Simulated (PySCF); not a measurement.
```yaml
atoms:
  - { symbol: C, position_ang: [1.9944, 1.4231, 0.1697] }
  - { symbol: O, position_ang: [1.0523, 0.4149, -0.0386] }
  - { symbol: Si, position_ang: [1.2796, -1.0363, -0.7322] }
  - { symbol: O, position_ang: [-0.1882, -1.6934, -0.6768] }
  - { symbol: Si, position_ang: [-1.7466, -1.4393, -0.2679] }
  - { symbol: Si, position_ang: [-1.8865, 0.6361, 0.7263] }
  - { symbol: Cl, position_ang: [-3.8240, 0.9533, 1.2946] }
  - { symbol: H, position_ang: [2.3622, 1.8117, -0.7829] }
  - { symbol: H, position_ang: [1.5097, 2.2264, 0.7245] }
  - { symbol: H, position_ang: [2.8461, 1.0497, 0.7427] }
  - { symbol: H, position_ang: [1.6656, -0.9105, -2.1339] }
  - { symbol: H, position_ang: [2.1703, -1.8794, 0.0579] }
  - { symbol: H, position_ang: [-2.0569, -2.5900, 0.5908] }
  - { symbol: H, position_ang: [-2.4712, -1.5893, -1.5380] }
  - { symbol: H, position_ang: [-1.1288, 0.8313, 1.9696] }
  - { symbol: H, position_ang: [-1.5856, 1.8007, -0.1173] }
```

Geometry: GFN2-xTB.

Method: B3LYP/def2-SVPD, SCF density, gas phase (PySCF 2.14.0).

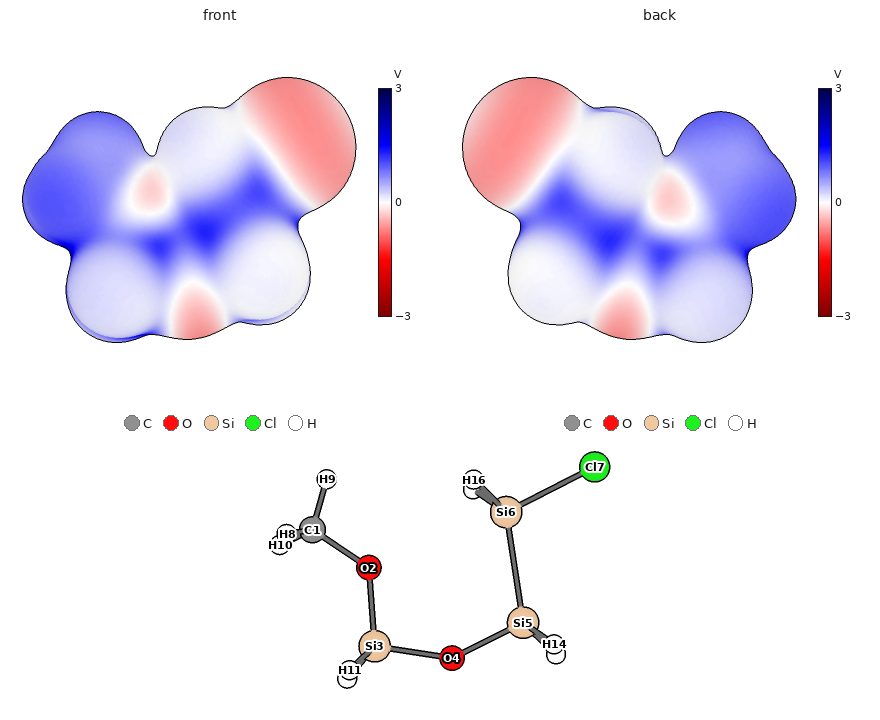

CH$_{9}$ClO$_{2}$Si$_{3}$. The electrostatic potential painted on the density surface at 0.002 e/bohr³, seen from the front and from behind; the colour scale runs from red (negative) to blue (positive). The bare structure is drawn below in the same view.

### Which sites attract a positive test charge, and which a negative one?

A positive charge is drawn to the negative regions and a negative charge to the positive ones. The most negative region (about −0.7 V, or −16 kcal/mol for a unit charge) lies over O4 and Cl7, the most positive (about +1.9 V, or +44 kcal/mol for a unit charge) over Si3.

The TDDFT B3LYP/def2-SVPD run behind this (16 atoms in its input) took 1.8 min of wall time on one thread of Arm Neoverse N1, with a peak memory of 0.95 GiB. The host was shared with other jobs, which can slow a run.
